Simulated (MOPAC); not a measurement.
# PM6-D3H4 run of C3H6O3 (methoxymethyl formate)

What is the adiabatic ionisation energy of C3H6O3 (methoxymethyl formate) at PM6-D3H4? 

The calculation is run with MOPAC 23.2.5.

3 further runs of the same task are left out: 1 that didn't finish, 2 set aside as unsound or not needed.

## (1) The structure to begin with

C3H6O3 has 12 atoms, charge 0, and is taken as a singlet. SMILES: `COCOC=O`. All atoms were displaced at random from a relaxed shape. The run starts from this shape.

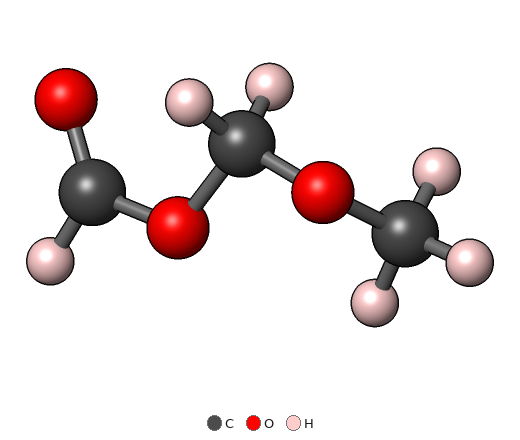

Viewed from a chosen angle; carbon dark grey, oxygen red, hydrogen pink.

## (2) A geometry optimisation at PM6-D3H4

run.mop

```
PRECISE GRADIENTS CYCLES=300 DISP GNORM=0.05 PM6-D3H4 THREADS=1 AUX(PRECISION=6)
C3H6O3, PM6-D3H4

C     -0.411929 +1    -1.705989 +1     0.808544 +1
O     -0.139552 +1    -0.426216 +1     1.356485 +1
C      0.466942 +1     0.401856 +1     0.470223 +1
O     -0.523728 +1     0.819308 +1    -0.510088 +1
C     -0.084615 +1     1.681248 +1    -1.424210 +1
O      1.034665 +1     2.103919 +1    -1.516930 +1
H      0.482934 +1    -2.163998 +1     0.397864 +1
H     -1.191795 +1    -1.647002 +1     0.008364 +1
H     -0.791535 +1    -2.323048 +1     1.611897 +1
H      0.796153 +1     1.295688 +1     1.005771 +1
H      1.311416 +1    -0.049892 +1    -0.062900 +1
H     -0.893712 +1     1.918498 +1    -2.136732 +1
```

Command:

```bash
$ mopac run.mop
```

run.out:

```text
MOPAC v23.2.5
PM6-D3H4 CALCULATION RESULTS

 *  PM6-D3H4   - CORRECT DISPERSION AND HYDROGEN BOND TERMS USING THE D3H4 METHOD
 *  PRECISE    - TIGHTER CRITERIA TO BE USED
 *  THREADS=1  - MULTI-THREADING NOT USED
 *  CYCLES=    - DO A MAXIMUM OF 300 STEPS
 *  GNORM      - EXIT WHEN GRADIENT NORM DROPS BELOW 0.050
 *  AUX        - OUTPUT AUXILIARY INFORMATION
 *  GRADIENTS  - ALL GRADIENTS TO BE PRINTED
 *  DISP       - PRINT DISPERSION AND HYDROGEN BOND ENERGIES
PRECISE GRADIENTS CYCLES=300 DISP GNORM=0.05 PM6-D3H4 THREADS=1 AUX(PRECISION=6)
 C3H6O3, PM6-D3H4

   ATOM   CHEMICAL          X               Y               Z
  NUMBER   SYMBOL      (ANGSTROMS)     (ANGSTROMS)     (ANGSTROMS)

     1       C         -0.41192900  *  -1.70598900  *   0.80854400  *
     2       O         -0.13955200  *  -0.42621600  *   1.35648500  *
     3       C          0.46694200  *   0.40185600  *   0.47022300  *
     4       O         -0.52372800  *   0.81930800  *  -0.51008800  *
     5       C         -0.08461500  *   1.68124800  *  -1.42421000  *
     6       O          1.03466500  *   2.10391900  *  -1.51693000  *
     7       H          0.48293400  *  -2.16399800  *   0.39786400  *
     8       H         -1.19179500  *  -1.64700200  *   0.00836400  *
     9       H         -0.79153500  *  -2.32304800  *   1.61189700  *
    10       H          0.79615300  *   1.29568800  *   1.00577100  *
    11       H          1.31141600  *  -0.04989200  *  -0.06290000  *
    12       H         -0.89371200  *   1.91849800  *  -2.13673200  *

          CARTESIAN COORDINATES

    NO.       ATOM           X           Y           Z

     1         C         -0.4119     -1.7060      0.8085
     2         O         -0.1396     -0.4262      1.3565
     3         C          0.4669      0.4019      0.4702
     4         O         -0.5237      0.8193     -0.5101
     5         C         -0.0846      1.6812     -1.4242
     6         O          1.0347      2.1039     -1.5169
     7         H          0.4829     -2.1640      0.3979
     8         H         -1.1918     -1.6470      0.0084
     9         H         -0.7915     -2.3230      1.6119
    10         H          0.7962      1.2957      1.0058
    11         H          1.3114     -0.0499     -0.0629
    12         H         -0.8937      1.9185     -2.1367

           Empirical Formula: C3 H6 O3  =    12 atoms

      MOLECULAR POINT GROUP   :   C1

      RHF CALCULATION, NO. OF DOUBLY OCCUPIED LEVELS = 18

          Geometry optimization using EF

          DIAGONAL MATRIX USED AS START HESSIAN

 CYCLE:     1 TIME:   0.008 TIME LEFT:  2.00D  GRAD.:   102.551 HEAT: -113.7061
 CYCLE:     2 TIME:   0.008 TIME LEFT:  2.00D  GRAD.:    68.031 HEAT: -117.0870
 CYCLE:     3 TIME:   0.008 TIME LEFT:  2.00D  GRAD.:    47.430 HEAT: -118.5904
 CYCLE:     4 TIME:   0.008 TIME LEFT:  2.00D  GRAD.:    25.317 HEAT: -119.2806
 CYCLE:     5 TIME:   0.008 TIME LEFT:  2.00D  GRAD.:    18.099 HEAT: -119.4902
 CYCLE:     6 TIME:   0.008 TIME LEFT:  2.00D  GRAD.:    12.907 HEAT: -119.5815
 CYCLE:     7 TIME:   0.000 TIME LEFT:  2.00D  GRAD.:    10.793 HEAT: -119.6984
 CYCLE:     8 TIME:   0.008 TIME LEFT:  2.00D  GRAD.:    18.513 HEAT: -119.7467
 CYCLE:     9 TIME:   0.000 TIME LEFT:  2.00D  GRAD.:    13.532 HEAT: -119.8483
 CYCLE:    10 TIME:   0.008 TIME LEFT:  2.00D  GRAD.:    10.727 HEAT: -119.9439
 CYCLE:    11 TIME:   0.000 TIME LEFT:  2.00D  GRAD.:    15.328 HEAT: -119.9544
 CYCLE:    12 TIME:   0.008 TIME LEFT:  2.00D  GRAD.:     8.980 HEAT: -120.0528
 CYCLE:    13 TIME:   0.000 TIME LEFT:  2.00D  GRAD.:     5.181 HEAT: -120.0992
 CYCLE:    14 TIME:   0.008 TIME LEFT:  2.00D  GRAD.:     3.145 HEAT: -120.1240
 CYCLE:    15 TIME:   0.000 TIME LEFT:  2.00D  GRAD.:     2.535 HEAT: -120.1364
 CYCLE:    16 TIME:   0.008 TIME LEFT:  2.00D  GRAD.:     2.809 HEAT: -120.1406
 CYCLE:    17 TIME:   0.000 TIME LEFT:  2.00D  GRAD.:     1.772 HEAT: -120.1475
 CYCLE:    18 TIME:   0.008 TIME LEFT:  2.00D  GRAD.:     1.959 HEAT: -120.1562
 CYCLE:    19 TIME:   0.000 TIME LEFT:  2.00D  GRAD.:     2.467 HEAT: -120.1681
 CYCLE:    20 TIME:   0.008 TIME LEFT:  2.00D  GRAD.:     2.467 HEAT: -120.1805
 CYCLE:    21 TIME:   0.000 TIME LEFT:  2.00D  GRAD.:     2.555 HEAT: -120.1955
 CYCLE:    22 TIME:   0.008 TIME LEFT:  2.00D  GRAD.:     1.866 HEAT: -120.2035
 CYCLE:    23 TIME:   0.000 TIME LEFT:  2.00D  GRAD.:     1.895 HEAT: -120.2155
 CYCLE:    24 TIME:   0.008 TIME LEFT:  2.00D  GRAD.:     1.882 HEAT: -120.2218
 CYCLE:    25 TIME:   0.008 TIME LEFT:  2.00D  GRAD.:     2.569 HEAT: -120.2370
 CYCLE:    26 TIME:   0.000 TIME LEFT:  2.00D  GRAD.:     3.074 HEAT: -120.2527
 CYCLE:    27 TIME:   0.008 TIME LEFT:  2.00D  GRAD.:     2.973 HEAT: -120.2736
 CYCLE:    28 TIME:   0.000 TIME LEFT:  2.00D  GRAD.:     1.989 HEAT: -120.2841
 CYCLE:    29 TIME:   0.008 TIME LEFT:  2.00D  GRAD.:     1.998 HEAT: -120.2942
 CYCLE:    30 TIME:   0.000 TIME LEFT:  2.00D  GRAD.:     1.259 HEAT: -120.2979
 CYCLE:    31 TIME:   0.008 TIME LEFT:  2.00D  GRAD.:     0.871 HEAT: -120.3021
 CYCLE:    32 TIME:   0.000 TIME LEFT:  2.00D  GRAD.:     1.029 HEAT: -120.3052
 CYCLE:    33 TIME:   0.008 TIME LEFT:  2.00D  GRAD.:     1.060 HEAT: -120.3076
 CYCLE:    34 TIME:   0.008 TIME LEFT:  2.00D  GRAD.:     1.186 HEAT: -120.3110
 CYCLE:    35 TIME:   0.000 TIME LEFT:  2.00D  GRAD.:     1.374 HEAT: -120.3144
 CYCLE:    36 TIME:   0.008 TIME LEFT:  2.00D  GRAD.:     3.416 HEAT: -120.3265
 CYCLE:    37 TIME:   0.000 TIME LEFT:  2.00D  GRAD.:     3.037 HEAT: -120.3360
 CYCLE:    38 TIME:   0.008 TIME LEFT:  2.00D  GRAD.:     7.148 HEAT: -120.3969
 CYCLE:    39 TIME:   0.008 TIME LEFT:  2.00D  GRAD.:     2.701 HEAT: -120.4194
 CYCLE:    40 TIME:   0.000 TIME LEFT:  2.00D  GRAD.:     6.751 HEAT: -120.4539
 CYCLE:    41 TIME:   0.008 TIME LEFT:  2.00D  GRAD.:     7.457 HEAT: -120.4856
 CYCLE:    42 TIME:   0.000 TIME LEFT:  2.00D  GRAD.:     6.318 HEAT: -120.5950
 CYCLE:    43 TIME:   0.008 TIME LEFT:  2.00D  GRAD.:    15.690 HEAT: -120.6735
 CYCLE:    44 TIME:   0.008 TIME LEFT:  2.00D  GRAD.:    12.172 HEAT: -120.7179
 CYCLE:    45 TIME:   0.008 TIME LEFT:  2.00D  GRAD.:     5.481 HEAT: -120.7983
 CYCLE:    46 TIME:   0.008 TIME LEFT:  2.00D  GRAD.:    12.436 HEAT: -120.8402
 CYCLE:    47 TIME:   0.000 TIME LEFT:  2.00D  GRAD.:    10.576 HEAT: -120.9032
 CYCLE:    48 TIME:   0.008 TIME LEFT:  2.00D  GRAD.:     5.683 HEAT: -120.9993
 CYCLE:    49 TIME:   0.008 TIME LEFT:  2.00D  GRAD.:     9.620 HEAT: -121.0319
 CYCLE:    50 TIME:   0.000 TIME LEFT:  2.00D  GRAD.:     5.648 HEAT: -121.0499
 CYCLE:    51 TIME:   0.008 TIME LEFT:  2.00D  GRAD.:    11.741 HEAT: -121.0915
 CYCLE:    52 TIME:   0.000 TIME LEFT:  2.00D  GRAD.:    12.548 HEAT: -121.1580
 CYCLE:    53 TIME:   0.008 TIME LEFT:  2.00D  GRAD.:    14.973 HEAT: -121.2529
 CYCLE:    54 TIME:   0.008 TIME LEFT:  2.00D  GRAD.:    12.780 HEAT: -121.4441
 CYCLE:    55 TIME:   0.000 TIME LEFT:  2.00D  GRAD.:    31.632 HEAT: -121.6269
 CYCLE:    56 TIME:   0.008 TIME LEFT:  2.00D  GRAD.:    11.073 HEAT: -121.7580
 CYCLE:    57 TIME:   0.008 TIME LEFT:  2.00D  GRAD.:    17.857 HEAT: -121.8373
 CYCLE:    58 TIME:   0.000 TIME LEFT:  2.00D  GRAD.:     9.755 HEAT: -122.0423
 CYCLE:    59 TIME:   0.008 TIME LEFT:  2.00D  GRAD.:    18.872 HEAT: -122.1950
 CYCLE:    60 TIME:   0.008 TIME LEFT:  2.00D  GRAD.:    22.616 HEAT: -122.3066
 CYCLE:    61 TIME:   0.008 TIME LEFT:  2.00D  GRAD.:    18.290 HEAT: -122.3347
 CYCLE:    62 TIME:   0.008 TIME LEFT:  2.00D  GRAD.:     7.054 HEAT: -122.4511
 CYCLE:    63 TIME:   0.000 TIME LEFT:  2.00D  GRAD.:     7.515 HEAT: -122.4900
 CYCLE:    64 TIME:   0.008 TIME LEFT:  2.00D  GRAD.:     9.658 HEAT: -122.5607
 CYCLE:    65 TIME:   0.008 TIME LEFT:  2.00D  GRAD.:    10.646 HEAT: -122.6155
 CYCLE:    66 TIME:   0.000 TIME LEFT:  2.00D  GRAD.:     6.645 HEAT: -122.7086
 CYCLE:    67 TIME:   0.008 TIME LEFT:  2.00D  GRAD.:     6.700 HEAT: -122.7685
 CYCLE:    68 TIME:   0.000 TIME LEFT:  2.00D  GRAD.:     9.085 HEAT: -122.8433
 CYCLE:    69 TIME:   0.008 TIME LEFT:  2.00D  GRAD.:     8.247 HEAT: -122.9223
 CYCLE:    70 TIME:   0.008 TIME LEFT:  2.00D  GRAD.:     8.196 HEAT: -122.9528
 CYCLE:    71 TIME:   0.000 TIME LEFT:  2.00D  GRAD.:     4.549 HEAT: -122.9821
 CYCLE:    72 TIME:   0.008 TIME LEFT:  2.00D  GRAD.:     3.014 HEAT: -122.9907
 CYCLE:    73 TIME:   0.000 TIME LEFT:  2.00D  GRAD.:     1.272 HEAT: -122.9962
 CYCLE:    74 TIME:   0.008 TIME LEFT:  2.00D  GRAD.:     1.751 HEAT: -122.9973
 CYCLE:    75 TIME:   0.000 TIME LEFT:  2.00D  GRAD.:     1.079 HEAT: -122.9989
 CYCLE:    76 TIME:   0.008 TIME LEFT:  2.00D  GRAD.:     0.739 HEAT: -122.9998
 CYCLE:    77 TIME:   0.008 TIME LEFT:  2.00D  GRAD.:     0.646 HEAT: -123.0007
 CYCLE:    78 TIME:   0.000 TIME LEFT:  2.00D  GRAD.:     0.606 HEAT: -123.0015
 CYCLE:    79 TIME:   0.008 TIME LEFT:  2.00D  GRAD.:     0.642 HEAT: -123.0023
 CYCLE:    80 TIME:   0.000 TIME LEFT:  2.00D  GRAD.:     0.832 HEAT: -123.0034
 CYCLE:    81 TIME:   0.008 TIME LEFT:  2.00D  GRAD.:     1.158 HEAT: -123.0054
 CYCLE:    82 TIME:   0.000 TIME LEFT:  2.00D  GRAD.:     1.635 HEAT: -123.0097
 CYCLE:    83 TIME:   0.008 TIME LEFT:  2.00D  GRAD.:     2.622 HEAT: -123.0201
 CYCLE:    84 TIME:   0.000 TIME LEFT:  2.00D  GRAD.:     4.850 HEAT: -123.0341
 CYCLE:    85 TIME:   0.008 TIME LEFT:  2.00D  GRAD.:     2.907 HEAT: -123.0490
 CYCLE:    86 TIME:   0.000 TIME LEFT:  2.00D  GRAD.:     1.684 HEAT: -123.0599
 CYCLE:    87 TIME:   0.008 TIME LEFT:  2.00D  GRAD.:     3.214 HEAT: -123.0639
 CYCLE:    88 TIME:   0.008 TIME LEFT:  2.00D  GRAD.:     1.100 HEAT: -123.0675
 CYCLE:    89 TIME:   0.000 TIME LEFT:  2.00D  GRAD.:     1.368 HEAT: -123.0694
 CYCLE:    90 TIME:   0.008 TIME LEFT:  2.00D  GRAD.:     0.636 HEAT: -123.0707
 CYCLE:    91 TIME:   0.000 TIME LEFT:  2.00D  GRAD.:     0.504 HEAT: -123.0712
 CYCLE:    92 TIME:   0.008 TIME LEFT:  2.00D  GRAD.:     0.425 HEAT: -123.0715
 CYCLE:    93 TIME:   0.000 TIME LEFT:  2.00D  GRAD.:     0.296 HEAT: -123.0717
 CYCLE:    94 TIME:   0.008 TIME LEFT:  2.00D  GRAD.:     0.314 HEAT: -123.0719
 CYCLE:    95 TIME:   0.000 TIME LEFT:  2.00D  GRAD.:     0.200 HEAT: -123.0720
 CYCLE:    96 TIME:   0.008 TIME LEFT:  2.00D  GRAD.:     0.150 HEAT: -123.0720
 CYCLE:    97 TIME:   0.000 TIME LEFT:  2.00D  GRAD.:     0.078 HEAT: -123.0720
 CYCLE:    98 TIME:   0.008 TIME LEFT:  2.00D  GRAD.:     0.027 HEAT: -123.0720

     GRADIENT =  0.02737 IS LESS THAN CUTOFF =  0.05000

 -------------------------------------------------------------------------------
 PRECISE GRADIENTS CYCLES=300 DISP GNORM=0.05 PM6-D3H4 THREADS=1 AUX(PRECISION=6)
 C3H6O3, PM6-D3H4

     GEOMETRY OPTIMISED USING EIGENVECTOR FOLLOWING (EF).
     SCF FIELD WAS ACHIEVED

                              PM6-D3H4 CALCULATION

          FINAL HEAT OF FORMATION =       -123.07201 KCAL/MOL =    -514.93327 KJ/MOL

          TOTAL ENERGY            =     -30521.33851 KCAL/MOL = ELECTRONIC ENERGY + CORE-CORE REPULSION
          ENERGY OF ATOMS         =      30393.89255 KCAL/MOL
                              SUM =       -127.44597 KCAL/MOL
          DISPERSION ENERGY       =         -0.99022 KCAL/MOL
          H - H CORRECTION ENERGY =          5.36418 KCAL/MOL
                              SUM =       -123.07201 KCAL/MOL = FINAL HEAT OF FORMATION

          TOTAL ENERGY            =      -1323.53050 EV
          ELECTRONIC ENERGY       =      -4608.61287 EV
          CORE-CORE REPULSION     =       3285.08237 EV
          COSMO AREA              =        120.03 SQUARE ANGSTROMS
          COSMO VOLUME            =        107.89 CUBIC ANGSTROMS

          GRADIENT NORM           =          0.02737          =       0.00790 PER ATOM
          IONIZATION POTENTIAL    =         10.730422 EV
          HOMO LUMO ENERGIES (EV) =        -10.730  0.306
          NO. OF FILLED LEVELS    =         18
          MOLECULAR WEIGHT        =         90.0786         POINT GROUP:  C1

          MOLECULAR DIMENSIONS (Angstroms)

            Atom       Atom       Distance
            H    12    H     7     5.14091
            H    10    O     6     3.64388
            H     9    H    11     3.20981

          SCF CALCULATIONS        =        111

          WALL-CLOCK TIME         =      0.484 SECONDS
          COMPUTATION TIME        =      0.362 SECONDS

       FINAL  POINT  AND  DERIVATIVES

   PARAMETER     ATOM    TYPE            VALUE        GRADIENT
      1          1  C    CARTESIAN X    -0.051771     -0.004553  KCAL/ANGSTROM
      2          1  C    CARTESIAN Y    -1.551463      0.000249  KCAL/ANGSTROM
      3          1  C    CARTESIAN Z     0.235819      0.000474  KCAL/ANGSTROM
      4          2  O    CARTESIAN X    -0.330729     -0.006110  KCAL/ANGSTROM
      5          2  O    CARTESIAN Y    -0.444230     -0.007427  KCAL/ANGSTROM
      6          2  O    CARTESIAN Z     1.129650      0.008340  KCAL/ANGSTROM
      7          3  C    CARTESIAN X     0.428342      0.006273  KCAL/ANGSTROM
      8          3  C    CARTESIAN Y     0.718170     -0.000939  KCAL/ANGSTROM
      9          3  C    CARTESIAN Z     0.943539     -0.006383  KCAL/ANGSTROM
     10          4  O    CARTESIAN X    -0.305204      0.005332  KCAL/ANGSTROM
     11          4  O    CARTESIAN Y     1.603629      0.001904  KCAL/ANGSTROM
     12          4  O    CARTESIAN Z     0.038557      0.008164  KCAL/ANGSTROM
     13          5  C    CARTESIAN X    -0.186002     -0.010035  KCAL/ANGSTROM
     14          5  C    CARTESIAN Y     1.499895      0.003761  KCAL/ANGSTROM
     15          5  C    CARTESIAN Z    -1.315454      0.001188  KCAL/ANGSTROM
     16          6  O    CARTESIAN X     0.517781      0.008192  KCAL/ANGSTROM
     17          6  O    CARTESIAN Y     0.677791     -0.003093  KCAL/ANGSTROM
     18          6  O    CARTESIAN Z    -1.853094     -0.008383  KCAL/ANGSTROM
     19          7  H    CARTESIAN X     0.923771      0.001697  KCAL/ANGSTROM
     20          7  H    CARTESIAN Y    -1.993316     -0.001933  KCAL/ANGSTROM
     21          7  H    CARTESIAN Z     0.520746      0.000957  KCAL/ANGSTROM
     22          8  H    CARTESIAN X    -0.063636     -0.001044  KCAL/ANGSTROM
     23          8  H    CARTESIAN Y    -1.202180      0.001660  KCAL/ANGSTROM
     24          8  H    CARTESIAN Z    -0.820136     -0.000453  KCAL/ANGSTROM
     25          9  H    CARTESIAN X    -0.903048      0.004920  KCAL/ANGSTROM
     26          9  H    CARTESIAN Y    -2.229782      0.004568  KCAL/ANGSTROM
     27          9  H    CARTESIAN Z     0.462548     -0.000506  KCAL/ANGSTROM
     28         10  H    CARTESIAN X     0.323448     -0.002528  KCAL/ANGSTROM
     29         10  H    CARTESIAN Y     1.269049     -0.001108  KCAL/ANGSTROM
     30         10  H    CARTESIAN Z     1.905151     -0.004957  KCAL/ANGSTROM
     31         11  H    CARTESIAN X     1.441910     -0.001589  KCAL/ANGSTROM
     32         11  H    CARTESIAN Y     0.544115      0.001707  KCAL/ANGSTROM
     33         11  H    CARTESIAN Z     0.540704      0.004413  KCAL/ANGSTROM
     34         12  H    CARTESIAN X    -0.818611     -0.000556  KCAL/ANGSTROM
     35         12  H    CARTESIAN Y     2.271898      0.000650  KCAL/ANGSTROM
     36         12  H    CARTESIAN Z    -1.759827     -0.002856  KCAL/ANGSTROM

   ATOM   CHEMICAL          X               Y               Z
  NUMBER   SYMBOL      (ANGSTROMS)     (ANGSTROMS)     (ANGSTROMS)

     1       C         -0.05177062  *  -1.55146280  *   0.23581925  *
     2       O         -0.33072924  *  -0.44422952  *   1.12964960  *
     3       C          0.42834228  *   0.71817034  *   0.94353905  *
     4       O         -0.30520442  *   1.60362867  *   0.03855666  *
     5       C         -0.18600177  *   1.49989472  *  -1.31545382  *
     6       O          0.51778128  *   0.67779080  *  -1.85309358  *
     7       H          0.92377096  *  -1.99331631  *   0.52074593  *
     8       H         -0.06363628  *  -1.20217969  *  -0.82013577  *
     9       H         -0.90304794  *  -2.22978161  *   0.46254840  *
    10       H          0.32344807  *   1.26904860  *   1.90515099  *
    11       H          1.44190975  *   0.54411507  *   0.54070430  *
    12       H         -0.81861075  *   2.27189784  *  -1.75982735  *

                             CARTESIAN COORDINATES

   1    C       -0.051770622    -1.551462797     0.235819252
   2    O       -0.330729238    -0.444229524     1.129649597
   3    C        0.428342276     0.718170336     0.943539052
   4    O       -0.305204420     1.603628674     0.038556660
   5    C       -0.186001770     1.499894721    -1.315453821
   6    O        0.517781279     0.677790800    -1.853093580
   7    H        0.923770961    -1.993316310     0.520745930
   8    H       -0.063636281    -1.202179690    -0.820135775
   9    H       -0.903047941    -2.229781609     0.462548398
  10    H        0.323448070     1.269048597     1.905150993
  11    H        1.441909748     0.544115072     0.540704304
  12    H       -0.818610748     2.271897839    -1.759827353

           Empirical Formula: C3 H6 O3  =    12 atoms

      MOLECULAR POINT GROUP   :   C1

                  EIGENVALUES
 -32.38236 -30.83904 -30.07533 -26.50555 -24.43406 -22.19758 -18.61769 -17.88733
 -17.39477 -16.24751 -15.48226 -15.32068 -14.01593 -13.21441 -12.88759 -11.72192
 -11.30832 -10.73042   0.30551   1.21706   1.68182   3.18319   3.66188   3.79540
   4.49416   4.66432   5.01021   5.24450   5.39650   5.66993

              NET ATOMIC CHARGES AND DIPOLE CONTRIBUTIONS

  ATOM NO.   TYPE          CHARGE      No. of ELECS.   s-Pop       p-Pop
    1          C          -0.201770        4.2018     1.11661     3.08516
    2          O          -0.418495        6.4185     1.84939     4.56910
    3          C           0.213479        3.7865     1.12764     2.65888
    4          O          -0.493446        6.4934     1.84350     4.64995
    5          C           0.517678        3.4823     1.12811     2.35421
    6          O          -0.511036        6.5110     1.85134     4.65970
    7          H           0.134622        0.8654     0.86538
    8          H           0.159988        0.8400     0.84001
    9          H           0.160684        0.8393     0.83932
   10          H           0.161636        0.8384     0.83836
   11          H           0.127807        0.8722     0.87219
   12          H           0.148852        0.8511     0.85115
 DIPOLE           X         Y         Z       TOTAL
 POINT-CHG.     0.547     0.408     0.271     0.734
 HYBRID        -0.064    -0.097     0.016     0.118
 SUM            0.482     0.311     0.287     0.641

          ATOMIC ORBITAL ELECTRON POPULATIONS

     Atom    s        px        py        pz
    1  C   1.11661   1.13734   0.91414   1.03368
    2  O   1.84939   1.66376   1.30218   1.60315
    3  C   1.12764   0.92915   0.79281   0.93692
    4  O   1.84350   1.69478   1.63316   1.32200
    5  C   1.12811   0.76407   0.81303   0.77711
    6  O   1.85134   1.46775   1.46471   1.72724
    7  H   0.86538
    8  H   0.84001
    9  H   0.83932
   10  H   0.83836
   11  H   0.87219
   12  H   0.85115

 *                    *
 * JOB ENDED NORMALLY *
 *                    *

 TOTAL JOB TIME:             0.49 SECONDS

 == MOPAC DONE ==
```

Wall time 0.5 s (1 thread of Arm Neoverse N1, shared host).

The path in brief:

```csv
step,energy from the first frame kept (eV),largest force (eV/Å)
0,0.0000,2.2213
4,-0.2508,0.4271
8,-0.2664,0.3729
12,-0.2772,0.1133
16,-0.2793,0.0351
20,-0.2814,0.0504
24,-0.2832,0.0490
28,-0.2857,0.0408
32,-0.2863,0.0179
36,-0.2875,0.0655
40,-0.2940,0.2247
44,-0.3075,0.1522
48,-0.3177,0.3088
52,-0.3273,0.4825
56,-0.3526,0.5071
60,-0.3742,0.5404
64,-0.3863,0.3698
68,-0.3997,0.1830
72,-0.4029,0.0282
76,-0.4031,0.0115
80,-0.4033,0.0259
84,-0.4051,0.0722
88,-0.4060,0.0327
92,-0.4061,0.0080
96,-0.4061,0.0021
97,-0.4061,0.0006
```

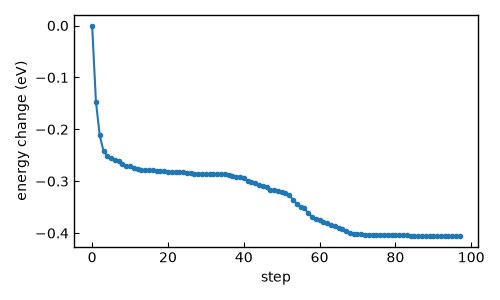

Energy along the run.

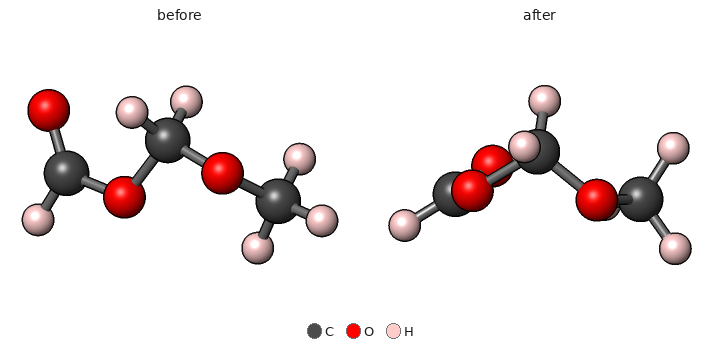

Before and after, at one scale.

After the run. Bond lengths: C1–O2 1.450 Å, O2–C3 1.401 Å, C3–O4 1.463 Å, O4–C5 1.363 Å, C5–O6 1.208 Å, C1–H7 1.108 Å, C1–H8 1.112 Å, C1–H9 1.112 Å, C3–H10 1.113 Å, C3–H11 1.104 Å, C5–H12 1.093 Å. Some angles: C1–O2–C3 116.6°, O2–C3–O4 108.2°, C3–O4–C5 121.6°, O4–C5–O6 123.0°, O2–C1–H7 108.4°, O2–C1–H8 110.1°, O2–C1–H9 101.1°, O2–C3–H10 104.2°, O2–C3–H11 114.5°, O4–C3–H10 100.8°.

(Part 1 of 2 ends here.)
